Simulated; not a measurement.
**Simulated STM of 2H-TaSTe, 3 layers, AA**

Aim: Tersoff-Hamann images and vacuum spectra of 2H-TaSTe, 3 layers, AA.

Calculated with an electronic-structure code; plane-wave DFT, LDA, built-in PAW, in the first sound run; inputs show where later runs differ.

## (1) The starting structure

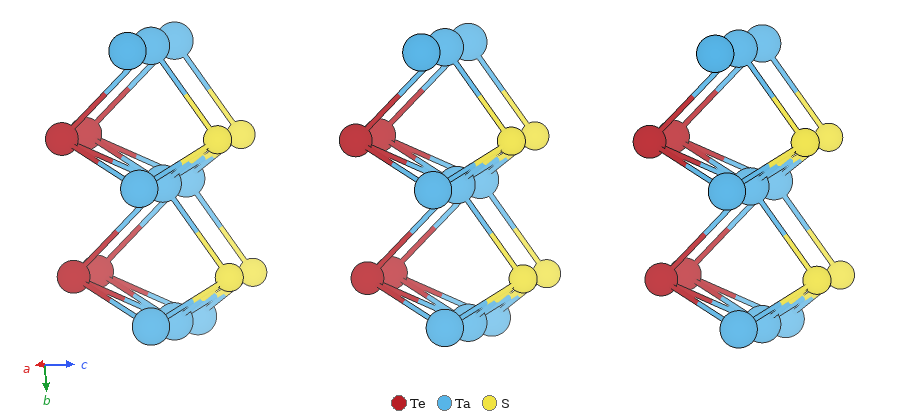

Start, viewed from the side, with the c axis across the page; tellurium red, tantalum blue, sulfur yellow. 2×2×1 cells are drawn. Bonds to atoms that aren't drawn are left out. Some periodic images of atoms are drawn too.

The cell holds 9 atoms: 3 Te, 3 Ta and 3 S. Cell: a = 3.657 Å, b = 3.657 Å, c = 64.845 Å, α = 90.0°, β = 90.0°, γ = 120.0°. Vacuum lies along c.

Structure file:

```cif
data_structure
_symmetry_space_group_name_H-M 'P 1'
_symmetry_Int_Tables_number 1
_cell_length_a 3.6573
_cell_length_b 3.6573
_cell_length_c 64.8452
_cell_angle_alpha 90.000
_cell_angle_beta 90.000
_cell_angle_gamma 120.000
_cell_volume 751.14
loop_
_atom_site_label
_atom_site_type_symbol
_atom_site_fract_x
_atom_site_fract_y
_atom_site_fract_z
_atom_site_occupancy
Te1 Te 0.33333 0.66667 0.36934 1
Ta2 Ta 0.00000 0.00000 0.40067 1
S3 S 0.33333 0.66667 0.42406 1
Te4 Te 0.33333 0.66667 0.47264 1
Ta5 Ta 0.00000 0.00000 0.50397 1
S6 S 0.33333 0.66667 0.52736 1
Te7 Te 0.33333 0.66667 0.57594 1
Ta8 Ta 0.00000 0.00000 0.60726 1
S9 S 0.33333 0.66667 0.63066 1
```

## (2) Relaxation

The starting cell is a guess, so the in-plane lattice and the atoms are relaxed first, with the slab cut off from its images along the normal.

input.yaml

```yaml
crystal:
  lattice:
    - [3.65726, 0.0, 0.0]
    - [-1.82863, 3.1672800682, 0.0]
    - [0.0, 0.0, 64.8452421226]
  atoms:
    - { symbol: Te, position: [0.3333333333, 0.6666666667, 0.3693408987] }
    - { symbol: Ta, position: [0.0, 0.0, 0.4006670222], spin: 1.0 }
    - { symbol: S, position: [0.3333333333, 0.6666666667, 0.4240621693] }
    - { symbol: Te, position: [0.3333333333, 0.6666666667, 0.4726393647] }
    - { symbol: Ta, position: [0.0, 0.0, 0.5039654883], spin: 1.0 }
    - { symbol: S, position: [0.3333333333, 0.6666666667, 0.5273606353] }
    - { symbol: Te, position: [0.3333333333, 0.6666666667, 0.5759378307] }
    - { symbol: Ta, position: [0.0, 0.0, 0.6072639543], spin: 1.0 }
    - { symbol: S, position: [0.3333333333, 0.6666666667, 0.6306591013] }
  periodic: [true, true, false]
magnetization:
  spin_polarized: true
kpoints:
  mp_grid: { grid: [9, 9, 1] }
hamiltonian:
  xc: lda
scf:
  occupations: { method: fermi_dirac, width: 0.05 }
  convergence: { dr2_threshold: 1.0e-09 }
relax:
  f_tol: 0.015
  max_steps: 90
  cell: {}
output:
  write_potential: true
  write_density: true
  volumetric_format: npy
```

On the command line:

```bash
$ dft run input.yaml --threads 4 --pin off --max-ram 12288MiB --backend cpu --events-out ev --progress --plain --runs-dir out
```

Numbers of over 12 decimals in the logs are rounded to 6 here.

The program printed:

```text
Warning: relax.cell: scf.convergence.dr2_threshold = 1e-9 eV is looser than the 1.23959075558e-10 eV advised for a relaxation that steers and ends on the stress (1e-10 eV for each atom of the cell: 9, times the square of relax.cell.stress_2d_tol = 0.05 N/m over 26.9 Å (the atoms' height at the walk's start and 5 Å past either face), 1.856e-2 GPa, over a crystal's default 0.05). What an SCF threshold leaves in a stress goes as its square root, and in the free energy as the threshold itself, and one threshold admits the most on a small cell: [figures from the program's tests cut] Set scf.convergence.dr2_threshold to 1.23959075558e-10 eV or tighter. [rest of the remark cut]
Engine: dft, aarch64-unknown-linux-gnu
Pseudopotentials: kind: paw
Pseudopotential: Te, paw, valence charge 16, recommended cutoff 420 eV (normal), Te.paw
Pseudopotential: Ta, paw, valence charge 13, recommended cutoff 420 eV (normal), Ta.paw
Pseudopotential: S, paw, valence charge 6, recommended cutoff 420 eV (normal), S.paw
Functional definition: SPW92
  exchange = slater_x
  correlation = pw_c
Crystal: 9 atoms, lattice volume = 751.139 Å³
Basis set: ecut = 420 eV, 14497 PW (Γ)
Bands: 65, of which v1, the nominal top of the filled ones, is band 53 counted from 1 (52 counted from 0)
Symmetry: 6 space group operations
Space group: P3m1 (ITA 156), of the structure as read, at distance tolerance 9.1e-5 Å
Magnetic group: BNS 156.49 (UNI 1279), of the structure as read, at distance tolerance 9.1e-5 Å
k-points: 12 of 81 (time reversal used)
Non-local potential: Te, projectors of the file, l = 0: 2, l = 1: 2, l = 2: 2, l = 3: 2
Non-local potential: Ta, projectors of the file, l = 0: 3, l = 1: 2, l = 2: 2, l = 3: 1
Non-local potential: S, projectors of the file, l = 0: 2, l = 1: 2, l = 2: 2
PAW form: soft (Blöchl's): semilocal exchange-correlation on the pseudo side does not see the compensation charge
PAW frozen core: Te, regenerated for the run's functional, and the local potential with it (the file was generated under x = pbe(κ = 0.804, μ = 0.219515), c = pbe(β = 0.066725))
PAW frozen core: Ta, regenerated for the run's functional, and the local potential with it (the file was generated under x = pbe(κ = 0.804, μ = 0.219515), c = pbe(β = 0.066725))
PAW frozen core: S, regenerated for the run's functional, and the local potential with it (the file was generated under x = pbe(κ = 0.804, μ = 0.219515), c = pbe(β = 0.066725))
PAW one-centre angular grid: Te, 590 points (default); XC on 64 Gauss nodes
PAW one-centre angular grid: Ta, 590 points (default); XC on 64 Gauss nodes
PAW one-centre angular grid: S, 110 points (default); XC on 64 Gauss nodes
Initial density: superposition of atomic densities (neutral atoms: chi_scale 0, normalization atom)
Starting moments: Σ|m| = 3 μB on 3 of 9 sites
Initial wavefunctions: pseudopotential atomic-orbital guess
Functional: x = slater, c = lda
SCF iter   1: F=—  HF=-52143.105710 eV  |F-HF|=—  |Δ(HF+E_count)|=         —  Δρ=1.10e-2 (↑1.10e-2 ↓8.90e-3)  dr2=5.23e0  dr2_m=7.81e-2  M=2.056 μB ∫|m|=2.304 μB  β_m=0.30  ethr=3.10e-3  ⟨swp⟩=12.5  Hψ=8842  notcnv=0
Mixer restart at iter 1: flushing history
preconditioner: auto → LDOS  [metal: Δε(μ)=0.034 eV  Ē_g=7.475 eV  σ=0.050 eV  W_gap=0.17  n_scr=40 (ndim 8)  ℏωp=9.7 eV  f_vac=0.679  D(μ)=4.63/eV (n_scr^D=20)]
spin=Collinear: LDOS preconditioning applied to the charge; magnetization (m = ρ↑ − ρ↓) channel mixes plain (no charge-response kernel on spin).
SCF iter   2: F=—  HF=-52142.178354 eV  |F-HF|=—  |Δ(HF+E_count)|=   9.27e-1  Δρ=7.46e-3 (↑7.46e-3 ↓5.84e-3)  dr2=1.75e0  dr2_m=4.34e-2  M=1.979 μB ∫|m|=2.195 μB  β_m=0.49  ethr=3.10e-3  ⟨swp⟩=2.5  Hψ=2407  notcnv=0  defer=99
SCF iter   3: F=—  HF=-52141.837051 eV  |F-HF|=—  |Δ(HF+E_count)|=   3.41e-1  Δρ=2.50e-3 (↑2.50e-3 ↓2.19e-3)  dr2=1.25e-1  dr2_m=9.73e-3  M=1.753 μB ∫|m|=1.887 μB  β_m=0.59  ethr=1.67e-3  ⟨swp⟩=4.2  Hψ=3190  notcnv=0  defer=100
SCF iter   4: F=—  HF=-52141.898212 eV  |F-HF|=—  |Δ(HF+E_count)|=         —  Δρ=2.42e-3 (↑2.42e-3 ↓1.90e-3)  dr2=3.09e-2  dr2_m=2.95e-2  M=1.137 μB ∫|m|=1.190 μB  β_m=0.59  ethr=1.20e-4  ⟨swp⟩=3.2  Hψ=3232  notcnv=0  defer=112
SCF iter   5: F=—  HF=-52141.896993 eV  |F-HF|=—  |Δ(HF+E_count)|=   1.22e-3  Δρ=1.31e-3 (↑1.31e-3 ↓1.26e-3)  dr2=4.12e-3  dr2_m=1.12e-2  M=0.934 μB ∫|m|=0.965 μB  β_m=0.80  ethr=2.94e-5  ⟨swp⟩=2.8  Hψ=2595  notcnv=0  defer=112
SCF iter   6: F=—  HF=-52141.901929 eV  |F-HF|=—  |Δ(HF+E_count)|=   4.94e-3  Δρ=6.17e-4 (↑5.87e-4 ↓6.17e-4)  dr2=1.99e-3  dr2_m=2.30e-3  M=0.584 μB ∫|m|=0.597 μB  β_m=0.87  ethr=3.92e-6  ⟨swp⟩=3.0  Hψ=3359  notcnv=0  defer=112
SCF iter   7: F=—  HF=-52141.903413 eV  |F-HF|=—  |Δ(HF+E_count)|=   1.48e-3  Δρ=3.59e-4 (↑3.19e-4 ↓3.59e-4)  dr2=8.17e-4  dr2_m=7.47e-4  M=0.369 μB ∫|m|=0.376 μB  β_m=0.93  ethr=1.89e-6  ⟨swp⟩=3.0  Hψ=3215  notcnv=0  defer=112
SCF iter   8: F=—  HF=-52141.904434 eV  |F-HF|=—  |Δ(HF+E_count)|=   1.02e-3  Δρ=1.52e-4 (↑1.52e-4 ↓1.33e-4)  dr2=3.20e-4  dr2_m=9.50e-5  M=0.138 μB ∫|m|=0.140 μB  β_m=0.87  ethr=7.79e-7  ⟨swp⟩=3.0  Hψ=3284  notcnv=0  defer=112
SCF iter   9: F=—  HF=-52141.904508 eV  |F-HF|=—  |Δ(HF+E_count)|=   7.37e-5  Δρ=5.51e-5 (↑5.51e-5 ↓4.76e-5)  dr2=3.15e-5  dr2_m=1.65e-5  M=0.030 μB ∫|m|=0.045 μB  β_m=0.94  ethr=3.05e-7  ⟨swp⟩=3.0  Hψ=3313  notcnv=0  defer=112
SCF iter  10: F=—  HF=-52141.904523 eV  |F-HF|=—  |Δ(HF+E_count)|=   1.54e-5  Δρ=3.72e-5 (↑3.71e-5 ↓3.72e-5)  dr2=1.01e-5  dr2_m=8.67e-6  M=0.026 μB ∫|m|=0.032 μB  β_m=0.97  ethr=3.00e-8  ⟨swp⟩=3.0  Hψ=3143  notcnv=0  defer=112
SCF iter  11: F=—  HF=-52141.904534 eV  |F-HF|=—  |Δ(HF+E_count)|=   1.03e-5  Δρ=2.24e-5 (↑2.18e-5 ↓2.24e-5)  dr2=4.28e-6  dr2_m=2.88e-6  M=0.001 μB ∫|m|=0.022 μB  β_m=0.98  ethr=9.66e-9  ⟨swp⟩=3.0  Hψ=3456  notcnv=0  defer=112
SCF iter  12: F=—  HF=-52141.904536 eV  |F-HF|=—  |Δ(HF+E_count)|=   2.40e-6  Δρ=1.27e-5 (↑1.21e-5 ↓1.27e-5)  dr2=1.78e-6  dr2_m=9.50e-7  M=0.001 μB ∫|m|=0.013 μB  β_m=0.99  ethr=4.07e-9  ⟨swp⟩=3.0  Hψ=3472  notcnv=0  defer=112
SCF iter  13: F=—  HF=-52141.904537 eV  |F-HF|=—  |Δ(HF+E_count)|=   1.16e-6  Δρ=5.93e-6 (↑5.93e-6 ↓5.63e-6)  dr2=7.24e-7  dr2_m=1.56e-7  M=0.000 μB ∫|m|=0.005 μB  β_m=0.88  ethr=1.69e-9  ⟨swp⟩=3.0  Hψ=3373  notcnv=0  defer=112
SCF iter  14: F=—  HF=-52141.904537 eV  |F-HF|=—  |Δ(HF+E_count)|=   2.31e-7  Δρ=1.42e-6 (↑1.37e-6 ↓1.42e-6)  dr2=9.78e-8  dr2_m=6.88e-9  M=0.000 μB ∫|m|=0.001 μB  β_m=0.80  ethr=6.90e-10  ⟨swp⟩=3.2  Hψ=3493  notcnv=0  defer=112
[...]
Initial wavefunctions: pseudopotential atomic-orbital guess (no wavefunctions were taken with the density)
iter 1 solved again at ethr=6.13e-7 eV; its pass at ethr=3.10e-3 eV (dr2=6.43e-4 eV) is discarded
SCF iter   1: F=—  HF=-52144.098453 eV  |F-HF|=—  |Δ(HF+E_count)|=         —  Δρ=2.91e-5 (↑2.91e-5 ↓2.91e-5)  dr2=2.98e-6  dr2_m=3.97e-12  M=0.000 μB ∫|m|=0.000 μB  β_m=0.65  ethr=6.13e-7  ⟨swp⟩=6.2  Hψ=16210  notcnv=0
preconditioner: auto → LDOS  [metal: Δε(μ)=0.011 eV  Ē_g=8.010 eV  σ=0.050 eV  W_gap=0.05  n_scr=34 (ndim 8)  ℏωp=10.3 eV  f_vac=0.675  D(μ)=12.50/eV (n_scr^D=38)]
spin=Collinear: LDOS preconditioning applied to the charge; magnetization (m = ρ↑ − ρ↓) channel mixes plain (no charge-response kernel on spin).
SCF iter   2: F=—  HF=-52144.098310 eV  |F-HF|=—  |Δ(HF+E_count)|=   1.43e-4  Δρ=9.80e-6 (↑9.80e-6 ↓9.80e-6)  dr2=5.83e-7  dr2_m=1.99e-12  M=0.000 μB ∫|m|=0.000 μB  β_m=0.55  ethr=2.84e-9  ⟨swp⟩=3.9  Hψ=4211  notcnv=0
SCF iter   3: F=—  HF=-52144.098311 eV  |F-HF|=—  |Δ(HF+E_count)|=   1.38e-7  Δρ=2.80e-6 (↑2.80e-6 ↓2.80e-6)  dr2=6.30e-8  dr2_m=1.41e-12  M=0.000 μB ∫|m|=0.000 μB  β_m=0.65  ethr=5.55e-10  ⟨swp⟩=2.7  Hψ=2302  notcnv=0
SCF iter   4: F=—  HF=-52144.098311 eV  |F-HF|=—  |Δ(HF+E_count)|=   3.27e-8  Δρ=2.41e-7 (↑2.34e-7 ↓2.41e-7)  dr2=8.21e-9  dr2_m=9.23e-13  M=0.000 μB ∫|m|=0.000 μB  β_m=0.74  ethr=6.00e-11  ⟨swp⟩=2.9  Hψ=2963  notcnv=0
SCF iter   5: F=—  HF=-52144.098311 eV  |F-HF|=—  |Δ(HF+E_count)|=   3.63e-9  Δρ=1.37e-7 (↑1.37e-7 ↓1.33e-7)  dr2=7.37e-9  dr2_m=2.81e-13  M=0.000 μB ∫|m|=0.000 μB  β_m=0.73  ethr=7.82e-12  ⟨swp⟩=2.5  Hψ=2525  notcnv=0
SCF iter   6: F=-52144.098311 eV  HF=-52144.098311 eV  |F-HF|=7.06e-10  |Δ(HF+E_count)|=  1.46e-10  Δρ=5.53e-8 (↑5.53e-8 ↓5.47e-8)  dr2=2.16e-10  dr2_m=1.65e-13  M=0.000 μB ∫|m|=0.000 μB  ethr=1.00e-12  ⟨swp⟩=15.2  Hψ=13610  notcnv=0
the starting moments were not kept: the SCF closed with an absolute magnetisation of 5.8e-6 μB, where they sum to 3 μB in size (3 sites). That is at most 0.1 of that sum. Measured as dr2_m measures the in/out step, that magnetisation stands 1.4e-12 eV from none, at or under the dr2_threshold of 1.0e-9 eV: it is no larger than a step whose dr2_m would equal this threshold.
SCF 7 converged in 6 iterations: F = -52144.098311 eV  dr2 = 2.16e-10
relax step   7: F+E_penalty+E_count = -52144.09831057 eV  Δ(F+E_penalty+E_count) = +3.798e-3 eV  max|allowed force component| = 7.192e-3 eV/Å  Δτ_max = 0.0000 Å  P = +0.005 N/m  Ω = 666.823 Å³  fix = [c, alpha, beta]  reactions: c +0.000 N/m  stress off target by 5.42e-3 N/m on what of the cell is left free  SCF on the basis re-selected at this cell (its energy is not comparable with the rows above)  (6 SCF iters)
basis re-selected at this cell: Δ(F+E_penalty+E_count) = +3.798e-3 eV, ΔP = -0.026 N/m vs the last step (what re-selecting the basis moved, of the pressure what is left beyond the Pulay correction that the steps carried, after the strain that the cell walked since its last selection, with what the two solves' SCF thresholds leave and, on support functions, any second-order correction that the steps lacked; it is no measure of the basis error at this ecutwfc). The dense FFT grid was sized anew with the basis: this SCF ran on 24×24×450 points, the steps before it on 25×25×450, so part of this shift can come from that change (see relax.cell in the input reference). [rest of the remark cut]
WARN: The output density's exchange-correlation potential varies sharply where the density is thin. Do not read a vacuum level from v_tot or v_xc, or from such a field of the output density. On a cell that repeats whose density bears no net charge and no dipole along the vacuum's axis use v_es (v_loc + v_h of the components); under efield.dipole_correction with no amplitude use v_es + v_field, which holds any externa [...]
SCF converged after 6 iterations
Magnetization: 0.0000 μB (52.5000 up, 52.5000 down)
Absolute magnetization: 0.0000 μB (∫|ρ↑−ρ↓|, with the PAW one-centre terms)
Spin contamination: 0.0000 ħ² per cell (⟨S²⟩ above its minimum at these occupations)
Per-site moments (μB) at R_I (Å): [(7.530591180782694e-8, 1.143978), (4.1370144940614083e-7, 1.003449), (1.067693840201633e-7, 1.003449), (9.451143218901067e-8, 1.144329), (4.7096935436278196e-7, 1.003832), (1.2412360101908004e-7, 1.003832), (2.169007093560686e-7, 1.144551), (1.192352253638215e-6, 1.003428), (3.2720932434248826e-7, 1.003428)]
Free energy (F): -52144.098311 eV
Harris-Foulkes:  -52144.098311 eV  (|F-HF|=7.06e-10)
Internal energy: -52144.001894 eV  (E = F + TS)
E sigma→0 (E₀):  -52144.050102 eV
Entropy (-TS):   -0.096417 eV (-10.713 meV/atom)
Fermi energy:    -5.342175 eV
--- Per-component energies (eV) ---
  E_band       = -2936.546741
  E_kinetic    = 1976.629348
  E_local      = -926143.264580  (includes V_loc(G=0)·N_el)
  E_nonlocal   = -764.159345
  E_hartree    = 462355.437926
  E_xc         = -1315.129216
  E_vxc        = -1195.610906  (∫ρ·V_xc dr)
  E_paw        = -39684.948727  (= ΣΔE_a)
  E_vpaw       = -1521.018667  (= ΣTr[D̂ρ^β])
  E_aug_tail   = -0.000142  (compensation charges beyond the density's cutoff)
  E_ewald      = 451428.160559
  E_core_change = 3.272285  (= ΣΔE_core)
  E_smearing   = -0.096417  (= −TS)
  E_closure    = 0.000000  (closes the sum)
  Σ components = -52144.098311   (vs F -52144.098311, Δ=0.00e0)
--- Forces (eV/Å), atoms counted from 1 ---
  atom   1  Te     0.00000000    -0.00000000     0.00590003
  atom   2  Ta     0.00000000    -0.00000000    -0.00722863
  atom   3  S      0.00000000    -0.00000000     0.00058434
  atom   4  Te    -0.00000000    -0.00000000     0.00337773
  atom   5  Ta     0.00000000    -0.00000000    -0.00623266
  atom   6  S      0.00000000    -0.00000000     0.00233727
  atom   7  Te    -0.00000000    -0.00000000     0.00395024
  atom   8  Ta     0.00000000    -0.00000000    -0.00166893
  atom   9  S      0.00000000    -0.00000000    -0.00134805
  max |Σ_I F_I| component: 3.29e-4 eV/Å
--- 2D stress c σ (N/m, compression-positive) ---
        0.005420       0.000000       0.000000
        0.000000       0.005420       0.000000
        0.000000       0.000000       0.000000
  P = ½ c Tr σ = 0.0054 N/m
--- Band table (eV; the first three rows and the last of 24) ---
  k-point 0 ↑: bands = [... 49 lower, -5.6866, -5.6866, -4.5736, -4.3430, -4.1349, -2.1878, -2.1878, -2.1571, ... 8 higher]
  k-point 1 ↑: bands = [... 49 lower, -5.8548, -5.8439, -4.6947, -4.5482, -4.4204, -2.5754, -2.5119, -2.4547, ... 8 higher]
  k-point 2 ↑: bands = [... 49 lower, -6.0307, -6.0229, -5.2623, -5.2197, -5.1837, -3.2874, -3.1297, -2.9811, ... 8 higher]
  k-point 11 ↓: bands = [... 49 lower, -6.9631, -6.6131, -5.0930, -5.0626, -5.0281, -3.5404, -3.5204, -3.4975, ... 8 higher]
  the weakly bound empty levels are not read free of the cell's end (no_gap_told)
--- Relaxed structure (6 steps of the walk, 6 accepted, 1 SCFs on fresh bases) ---
  F+E_penalty+E_count = -52144.09831057 eV   max|allowed force component| = 7.192e-3 eV/Å   (the final SCF, on the basis selected at the relaxed cell)
  cell:  # Å, volume = 666.8229 Å³
    - [3.445886, 0, 0]
    - [-1.722943, 2.984225, 0]
    - [0, 0, 64.8452421226]
  atoms:
    - { symbol: Te, position: [0.333333, 0.666667, 0.366790] }
    - { symbol: Ta, position: [-9.276774695315718e-18, -3.700743415524894e-17, 0.396586] }
    - { symbol: S, position: [0.333333, 0.666667, 0.418173] }
    - { symbol: Te, position: [0.333333, 0.666667, 0.474232] }
    - { symbol: Ta, position: [1.837429422800666e-19, -3.700743415524894e-17, 0.504046] }
    - { symbol: S, position: [0.333333, 0.666667, 0.525658] }
    - { symbol: Te, position: [0.333333, 0.666667, 0.581724] }
    - { symbol: Ta, position: [9.743469804178879e-18, -3.700743415524894e-17, 0.611551] }
    - { symbol: S, position: [0.333333, 0.666667, 0.633136] }
```

Wall time 7.3 min (4 threads of Arm Neoverse V1, shared host); peak memory 1.8 GiB.

The steps of the relaxation:

```csv
step,energy less that of the first step (eV),largest force component (eV/Å),volume (Å³)
1,0.0000,2.4486,751.14
2,-1.8192,0.9859,710.95
3,-2.1533,0.2336,653.89
4,-2.1942,0.1095,668.37
5,-2.1974,0.0070,667.22
6,-2.1976,0.0073,666.82
7*,-2.1938,0.0072,666.82
```

Relaxation steps marked * repeat the geometry before them on a plane-wave basis chosen anew for their cell, so energy and pressure can jump there.

The run keeps the 6 symmetry operations that it works with, so distortions that break them were not tested.

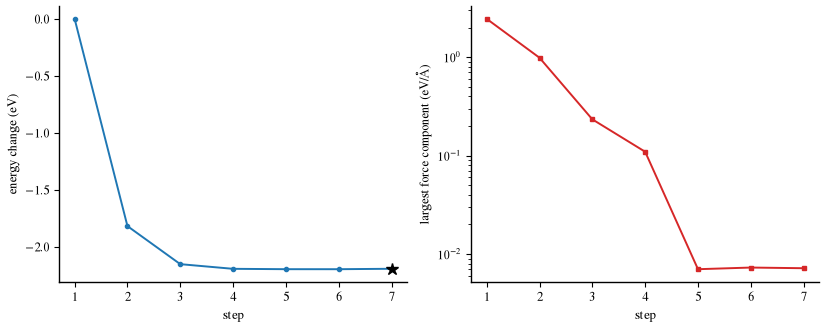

Energy and largest force along the relaxation. Stars mark steps on a basis chosen anew.

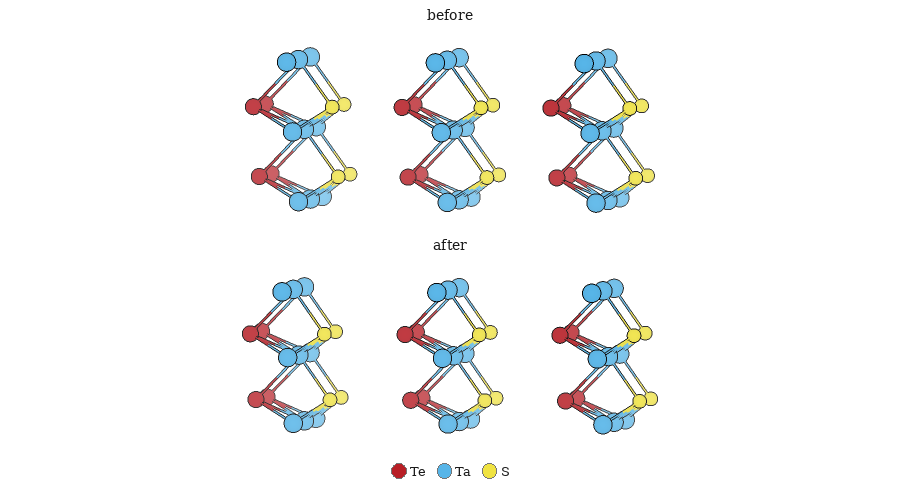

Before and after, at one scale. Bonds to atoms that aren't drawn are left out.

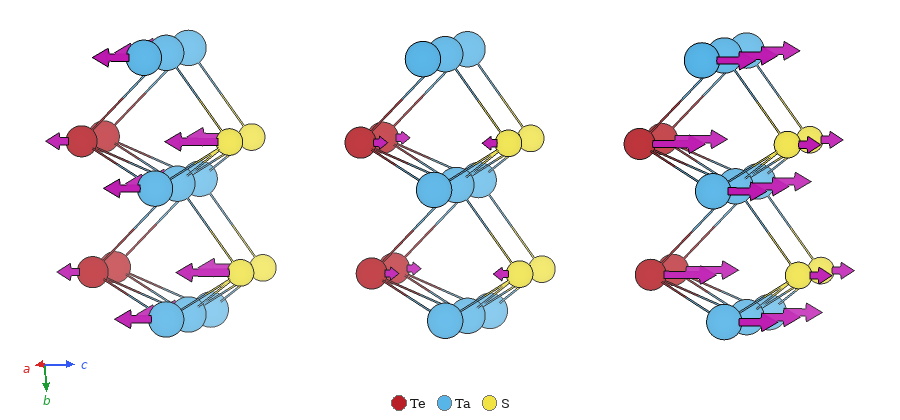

Displacements in the relaxation, exaggerated, measured against the changing cell; the longest in the cell stands for 0.38 Å. Bonds to atoms that aren't drawn are left out. 2×2×1 cells are drawn. Some periodic images of atoms are drawn too.

```csv
cell as run,before,after,change
a (Å),3.657,3.446,-5.8 %
b (Å),3.657,3.446,-5.8 %
```

The atoms that moved most (Å, along periodic axes as changes of fractional coordinates times the final cell, across vacuum about the mean position):

```csv
atom,dx,dy,dz,length
S3,0.000,0.000,-0.382,0.382
Te7,0.000,0.000,0.375,0.375
Ta8,0.000,0.000,0.278,0.278
Ta2,0.000,0.000,-0.265,0.265
Te1,0.000,0.000,-0.165,0.165
S9,0.000,0.000,0.161,0.161
S6,0.000,0.000,-0.110,0.110
Te4,0.000,0.000,0.103,0.103
```

Numbers from this step:

```yaml
energy_at_zero_smearing: -52144.0501 eV
```

The lattice constant a goes from 3.657 to 3.446 Å.

(Part 1 of 3 ends here.)

[Logs are printed without paths, hosts, clocks, repeated set-up lines and the standing remarks that a program may print on its own settings, such as how far it seeks lower states.]

[Hosts, paths, dates, database ids (printed as entryN), source tags and the programs' standing remarks are cut or masked in the printed files.]
